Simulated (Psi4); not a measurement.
## Frequency calculation of BN (part 1 of 4)

BN (boron nitride), multiplicity 3, computed with TPSS/def2-TZVP, UKS, dispersion D4 (Psi4 1.11).

The geometry was optimised with TPSS/def2-TZVP.

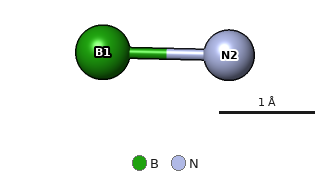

Fig. 1: The structure (ball-and-stick view, seen at a tilt; atoms are numbered from 1 in the order of the input). Bond lengths as drawn: B–N 1.33 Å.

**Input (calc.py)**
```python
import psi4

psi4.set_memory(1600000000)
psi4.set_num_threads(1)
psi4.set_output_file('bn.out', False)

with open('bn.xyz') as f:
    atoms = ''.join(f.readlines()[2:])
molecule = psi4.geometry('0 3\n' + atoms + '')

psi4.set_options({
    'reference': 'uks',
    't': 400.0,
    'rotational_symmetry_number': 1,
})

result, w = psi4.frequencies('tpss-d4/def2-TZVP', molecule=molecule, return_wfn=True)
print(f'tpss-d4/def2-TZVP energy: {result:.10f} Eh')
print('wavenumbers / cm^-1:', w.frequencies().np.round(1))
for k in ('ZPVE', 'ENTHALPY', 'GIBBS FREE ENERGY'):
    print(f'{k}: {psi4.variable(k):.8f} Eh')
```

**File bn.xyz**
```
2
BN
B      0.030362    -0.029890    -0.096985
N      0.023342     0.030034     1.233165
```

Run as:
```bash
python calc.py
```

**What the program printed**
```
Psi4 1.11 release

         ----------------------------------------------------------
                                   FINDIF
         ----------------------------------------------------------

  Using finite-differences of gradients to determine vibrational frequencies and
  normal modes. Resulting frequencies are only valid at stationary points.
    Generating geometries for use with 3-point formula.
    Displacement size will be 5.00e-03.
    Number of atoms is 2.
    Number of irreps is 4.
    Number of SALCs is 3.
    Translations projected? 1. Rotations projected? 0.
    Index of SALCs per irrep:
      1 :  0
      2 :
      3 :  1
      4 :  2
    Number of SALCs per irrep:
      Irrep 1: 1
      Irrep 2: 0
      Irrep 3: 1
      Irrep 4: 1
    Number of geometries (including reference) is 5.
    Number of displacements per irrep:
      Irrep 1: 2
      Irrep 2: 0
      Irrep 3: 1
      Irrep 4: 1
 5 displacements needed ...

  //>>>>>>>>>>>>>>>>>>>>>>>>>>>>>>>>>>>//
  //    FiniteDifference Computations  //
  //<<<<<<<<<<<<<<<<<<<<<<<<<<<<<<<<<<<//

    -----------------------------------------------------------------------
                               Psi4 1.11 release

    h
    h
    h

    -----------------------------------------------------------------------

    Memory:     1.5 GiB
    Threads:    1
                ecpint, einsums, f̶o̶r̶t̶e̶, gauxc, gcp, g̶d̶m̶a̶, geometric, g̶p̶u̶_̶d̶f̶c̶c̶,
                i̶n̶t̶e̶g̶r̶a̶t̶o̶r̶x̶x̶, i̶p̶i̶, libefp, m̶d̶i̶, m̶p̶2̶d̶, m̶r̶c̶c̶, ooo,
                o̶p̶e̶n̶f̶e̶r̶m̶i̶o̶n̶p̶s̶i̶4̶, pcmsolver, p̶s̶i̶4̶f̶o̶c̶k̶c̶i̶, p̶s̶i̶x̶a̶s̶,
                p̶y̶e̶i̶n̶s̶u̶m̶s̶, r̶e̶s̶p̶, s̶i̶m̶i̶n̶t̶, s̶n̶s̶m̶p̶2̶,
                v̶2̶r̶d̶m̶_̶c̶a̶s̶s̶c̶f̶

gradient() will perform analytic gradient computation.

   => Loading Basis Set <=

    Name: DEF2-TZVP
    Role: ORBITAL
    Keyword: BASIS

   => TPSS-D4(BJ,EEQ)ATM: Empirical Dispersion <=

        a1 =       0.428223
        a2 =       4.542571
       alp =      16.000000
        s6 =       1.000000
        s8 =       1.765964
        s9 =       1.000000
        ga =       3.000000
        gc =       2.000000
        wf =       6.000000

         ---------------------------------------------------------
                                   SCF
                              UKS Reference
                        1 Threads,   1525 MiB Core
         ---------------------------------------------------------

  ==> Geometry <==

    Molecular point group: c2v
    Full point group: C_inf_v

    Geometry (in Bohr), charge = 0, multiplicity = 3:

       Center              X                  Y                   Z               Mass
    ------------   -----------------  -----------------  -----------------  -----------------
         B           -0.000000000000     0.000000000000    -1.408685888378    11.009305360000
         N            0.000000000000     0.000000000000     1.107517756214    14.003074004430

  Running in c2v symmetry.

  Rotational constants: A = ************  B =      1.54267  C =      1.54267 [cm^-1]
  Rotational constants: A = ************  B =  46248.22455  C =  46248.22455 [MHz]
  Nuclear repulsion =   13.909843933031258

  Charge       = 0
  Multiplicity = 3
  Electrons    = 12
  Nalpha       = 7
  Nbeta        = 5

  ==> Algorithm <==

  SCF Algorithm Type is DF.
  DIIS enabled.
  MOM disabled.
  Fractional occupation disabled.
  Guess Type is SAD.
  Energy threshold   = 1.00e-08
  Density threshold  = 1.00e-08
  Integral threshold = 1.00e-12

  ==> Primary Basis <==

  Basis Set: DEF2-TZVP
    Blend: DEF2-TZVP
    Number of shells: 22
    Number of basis functions: 62
    Number of Cartesian functions: 72
    Spherical Harmonics?: true
    Max angular momentum: 3

  ==> DFT Potential <==

   => LibXC <=

    Version 7.1.2

   => Composite Functional: TPSS-D4BJEEQATM <=

    TPSS Meta-GGA XC Functional

    Deriv               =              1
    GGA                 =           TRUE
    Meta                =           TRUE

    Exchange Hybrid     =          FALSE
    MP2 Hybrid          =          FALSE

   => Exchange Functionals <=

    1.0000   XC_MGGA_X_TPSS

   => Correlation Functionals <=

    1.0000   XC_MGGA_C_TPSS

   => LibXC Density Thresholds  <==

    XC_MGGA_C_TPSS:  1.00E-15
    XC_MGGA_X_TPSS:  1.00E-15

   => Molecular Quadrature <=

    Radial Scheme          =       TREUTLER
    Pruning Scheme         =           NONE
    Nuclear Scheme         =       TREUTLER

    Blocking Scheme        =         OCTREE
    BS radius alpha        =              1
    Pruning alpha          =              1
    Radial Points          =             75
    Spherical Points       =            302
    Total Points           =          43897
    Total Blocks           =            406
    Max Points             =            255
    Max Functions          =             62
    Weights Tolerance      =       1.00E-15

   => Loading Basis Set <=

    Name: (DEF2-TZVP AUX)
    Role: JKFIT
    Keyword: DF_BASIS_SCF

  ==> Integral Setup <==

  DFHelper Memory: AOs need 0.005 GiB; user supplied 0.934 GiB.
  SCF_SUBTYPE=INCORE selected. In-core MEM_DF algorithm will be used.
  Using in-core AOs.

  ==> MemDFJK: Density-Fitted J/K Matrices <==

    J tasked:                   Yes
    K tasked:                    No
    wK tasked:                   No
    Memory [MiB]:               956
    Algorithm:                 Core
    Schwarz Cutoff:           1E-12
    Mask sparsity (%):       0.0520
    Fitting Condition:        1E-10

   => Auxiliary Basis Set <=

  Basis Set: (DEF2-TZVP AUX)
    Blend: DEF2-UNIVERSAL-JKFIT
    Number of shells: 50
    Number of basis functions: 152
    Number of Cartesian functions: 182
    Spherical Harmonics?: true
    Max angular momentum: 4

  Cached 100.0% of DFT collocation blocks in 0.184 [GiB].

  Minimum eigenvalue in the overlap matrix is 7.9896838953E-04.
  Reciprocal condition number of the overlap matrix is 1.6856531921E-04.
    Using symmetric orthogonalization.

  ==> Pre-Iterations <==

  SCF Guess: Superposition of Atomic Densities via on-the-fly atomic UHF (no occupation information).

   -------------------------
    Irrep   Nso     Nmo
   -------------------------
     A1        28      28
     A2         6       6
     B1        14      14
     B2        14      14
   -------------------------
    Total      62      62
   -------------------------

  ==> Iterations <==

                           Total Energy        Delta E     RMS |[F,P]|

   @DF-UKS iter SAD:   -78.90356318348032   -7.89036e+01   0.00000e+00
   @DF-UKS iter   1:   -79.25902104001503   -3.55458e-01   1.86304e-02 ADIIS/DIIS
   @DF-UKS iter   2:   -77.38742394666983    1.87160e+00   4.62536e-02 ADIIS/DIIS
   @DF-UKS iter   3:   -79.44565692427824   -2.05823e+00   4.76938e-03 ADIIS/DIIS
   @DF-UKS iter   4:   -79.45856739515673   -1.29105e-02   1.36474e-03 ADIIS/DIIS
   @DF-UKS iter   5:   -79.46008993512289   -1.52254e-03   1.53005e-04 ADIIS/DIIS
   @DF-UKS iter   6:   -79.46010346108838   -1.35260e-05   6.46882e-05 DIIS
   @DF-UKS iter   7:   -79.46010623799636   -2.77691e-06   2.73196e-05 DIIS
   @DF-UKS iter   8:   -79.46010673155897   -4.93563e-07   4.57946e-06 DIIS
   @DF-UKS iter   9:   -79.46010674561795   -1.40590e-08   4.61587e-07 DIIS
   @DF-UKS iter  10:   -79.46010674577333   -1.55381e-10   1.15609e-07 DIIS
   @DF-UKS iter  11:   -79.46010674578602   -1.26903e-11   1.95221e-08 DIIS
   @DF-UKS iter  12:   -79.46010674578727   -1.25056e-12   7.25438e-09 DIIS
  Energy and wave function converged.

  ==> Post-Iterations <==

   Electrons on quadrature grid:
      Nalpha   =    6.9999998568 ; deviation = -1.432e-07
      Nbeta    =    5.0000000441 ; deviation = 4.407e-08
      Ntotal   =   11.9999999009 ; deviation = -9.913e-08

   @Spin Contamination Metric:   4.785608583E-03
   @S^2 Expected:                2.000000000E+00
   @S^2 Observed:                2.004785609E+00
   @S   Expected:                1.000000000E+00
   @S   Observed:                1.000000000E+00

    Orbital Energies [Eh]
    ---------------------

    Alpha Occupied:

       1A1   -14.157148     2A1    -6.683521     3A1    -0.788689
       4A1    -0.373659     1B2    -0.335419     5A1    -0.289435
       1B1    -0.288913

    Alpha Virtual:

       2B2    -0.075497     2B1    -0.050703     6A1     0.054575
       7A1     0.072653     3B2     0.111201     3B1     0.119968
       8A1     0.291416     9A1     0.342999     1A2     0.352071
      10A1     0.353451     4B2     0.373815     4B1     0.395083
      11A1     0.472945     5B2     0.481734     5B1     0.495723
      12A1     0.707018    13A1     0.762838     6B2     0.827548
       6B1     0.840747    14A1     0.950142     2A2     1.038015
      15A1     1.039571     7B2     1.295695     7B1     1.325911
      16A1     1.546292     8B1     1.647593     8B2     1.647642
       3A2     1.722888    17A1     1.723238     9B2     1.784923
       9B1     1.802242     4A2     1.826965    18A1     1.827657
      19A1     1.948257    10B2     1.968211    10B1     2.002606
      20A1     2.046549    11B2     2.455913    11B1     2.485637
      21A1     2.485692    22A1     2.994928    12B1     3.873806
      12B2     3.873828     5A2     4.105510    23A1     4.105536
      13B2     4.431481    13B1     4.474526    24A1     4.485413
       6A2     4.485988    25A1     4.696067    14B2     4.872701
      14B1     4.908500    26A1     5.103840    27A1    13.595978
      28A1    31.458569

    Beta Occupied:

       1A1   -14.139445     2A1    -6.668123     3A1    -0.733410
       4A1    -0.320753     1B1    -0.272153

    Beta Virtual:

       1B2    -0.232286     5A1    -0.191078     2B1    -0.012886
       2B2     0.007693     6A1     0.074577     7A1     0.108871
       3B1     0.136741     3B2     0.145823     8A1     0.309862
       9A1     0.384959     1A2     0.385309    10A1     0.391042
       4B1     0.402783     4B2     0.415417    11A1     0.492635
       5B1     0.531346     5B2     0.535081    12A1     0.761254
      13A1     0.807907     6B1     0.866049     6B2     0.869447
      14A1     0.981770     2A2     1.082250    15A1     1.088769
       7B1     1.349594     7B2     1.355945    16A1     1.586850
       8B1     1.687649     8B2     1.688213     3A2     1.775760
      17A1     1.779165     9B1     1.855310     9B2     1.859131
       4A2     1.874076    18A1     1.877511    19A1     1.999084
      10B1     2.032558    10B2     2.045794    20A1     2.087792
      11B2     2.512261    11B1     2.513821    21A1     2.533298
      22A1     3.049801    12B1     3.932600    12B2     3.934186
       5A2     4.176063    23A1     4.178448    13B1     4.533933
      13B2     4.536861     6A2     4.567064    24A1     4.569586
      25A1     4.769381    14B2     4.948927    14B1     4.960593
      26A1     5.164891    27A1    13.621694    28A1    31.484768

    Final Occupation by Irrep:
             A1    A2    B1    B2
    DOCC [     4,    0,    1,    0 ]
    SOCC [     1,    0,    0,    1 ]
    NA   [     5,    0,    1,    1 ]
    NB   [     4,    0,    1,    0 ]

  @DF-UKS Final Energy:   -79.46010674578727

   => Energetics <=

    Nuclear Repulsion Energy =             13.9098439330312580
    One-Electron Energy =                -134.2434128163289131
    Two-Electron Energy =                  51.7194324401172452
    DFT Exchange-Correlation Energy =     -10.8451911743019664
    Empirical Dispersion Energy =          -0.0007791283048828
    VV10 Nonlocal Energy =                  0.0000000000000000
    Total Energy =                        -79.4601067457872716

  UHF NO Occupations:
  HONO-2 :    1 B1 1.9989010
  HONO-1 :    5 A1 1.0000000
  HONO-0 :    1 B2 1.0000000
  LUNO+0 :    2 B1 0.0010990
  LUNO+1 :    6 A1 0.0006832
  LUNO+2 :    7 A1 0.0006104
  LUNO+3 :    8 A1 0.0000007

Computation Completed

Properties will be evaluated at   0.000000,   0.000000,   0.000000 [a0]

Properties computed using the SCF density matrix

 Multipole Moments:

 ------------------------------------------------------------------------------------
     Multipole            Electronic (a.u.)      Nuclear  (a.u.)        Total (a.u.)
 ------------------------------------------------------------------------------------

 L = 1.  Multiply by 2.5417464519 to convert [e a0] to [Debye]
 Dipole X            :          0.0000000            0.0000000            0.0000000
 Dipole Y            :          0.0000000            0.0000000            0.0000000
 Dipole Z            :         -1.4413803            0.7091949           -0.7321855
 Magnitude           :                                                    0.7321855

 ------------------------------------------------------------------------------------

	total time  =          4 seconds =       0.07 minutes

         ------------------------------------------------------------
                                   SCF GRAD
         ------------------------------------------------------------

  ==> Geometry <==

    Molecular point group: c2v
    Full point group: C_inf_v

    Geometry (in Bohr), charge = 0, multiplicity = 3:

       Center              X                  Y                   Z               Mass
    ------------   -----------------  -----------------  -----------------  -----------------
         B            0.000000000000     0.000000000000    -1.408685888378    11.009305360000
         N            0.000000000000    -0.000000000000     1.107517756214    14.003074004430

  Nuclear repulsion =   13.909843933031258

  ==> Basis Set <==

  Basis Set: DEF2-TZVP
    Blend: DEF2-TZVP
    Number of shells: 22
    Number of basis functions: 62
    Number of Cartesian functions: 72
    Spherical Harmonics?: true
    Max angular momentum: 3

  ==> DFJKGrad: Density-Fitted SCF Gradients <==

    Gradient:                    1
    J tasked:                  Yes
    K tasked:                   No
    wK tasked:                  No
    Integrals threads:           1
    Memory [MiB]:             1144
    Schwarz Cutoff:          1E-12
    Fitting Condition:       1E-10

   => Auxiliary Basis Set <=

  Basis Set: (DEF2-TZVP AUX)
    Blend: DEF2-UNIVERSAL-JKFIT
    Number of shells: 50
    Number of basis functions: 152
    Number of Cartesian functions: 182
    Spherical Harmonics?: true
    Max angular momentum: 4

   => Molecular Quadrature <=

    Radial Scheme          =       TREUTLER
    Pruning Scheme         =           NONE
    Nuclear Scheme         =       TREUTLER

    Blocking Scheme        =         OCTREE
    BS radius alpha        =              1
    Pruning alpha          =              1
    Radial Points          =             75
    Spherical Points       =            302
    Total Points           =          43897
    Total Blocks           =            406
    Max Points             =            255
    Max Functions          =             62
    Weights Tolerance      =       1.00E-15

  -Total Gradient:
     Atom            X                  Y                   Z
    ------   -----------------  -----------------  -----------------
       1        0.000000000000     0.000000000000     0.000232254911
       2        0.000000000000     0.000000000000    -0.000246891776

	total time  =          0 seconds =       0.00 minutes

    Psi4 run time: 0:00:04.22

    -----------------------------------------------------------------------
                               Psi4 1.11 release

    h
    h
    h

    -----------------------------------------------------------------------

    Memory:     1.5 GiB
    Threads:    1
                ecpint, einsums, f̶o̶r̶t̶e̶, gauxc, gcp, g̶d̶m̶a̶, geometric, g̶p̶u̶_̶d̶f̶c̶c̶,
                i̶n̶t̶e̶g̶r̶a̶t̶o̶r̶x̶x̶, i̶p̶i̶, libefp, m̶d̶i̶, m̶p̶2̶d̶, m̶r̶c̶c̶, ooo,
                o̶p̶e̶n̶f̶e̶r̶m̶i̶o̶n̶p̶s̶i̶4̶, pcmsolver, p̶s̶i̶4̶f̶o̶c̶k̶c̶i̶, p̶s̶i̶x̶a̶s̶,
                p̶y̶e̶i̶n̶s̶u̶m̶s̶, r̶e̶s̶p̶, s̶i̶m̶i̶n̶t̶, s̶n̶s̶m̶p̶2̶,
                v̶2̶r̶d̶m̶_̶c̶a̶s̶s̶c̶f̶

gradient() will perform analytic gradient computation.

  ==> Geometry <==

    Molecular point group: c2v
    Full point group: C_inf_v

    Geometry (in Bohr), charge = 0, multiplicity = 3:

       Center              X                  Y                   Z               Mass
    ------------   -----------------  -----------------  -----------------  -----------------
         B            0.000000000000     0.000000000000    -1.409813408326    11.009305360000
         N            0.000000000000    -0.000000000000     1.108404219529    14.003074004430

  Running in c2v symmetry.
```

Cost: the Psi4 run behind this (2 atoms in its input) took 22 s of wall time on one thread of Intel Xeon 6975P-C (Granite Rapids). The host was shared with other jobs, which can slow a run.
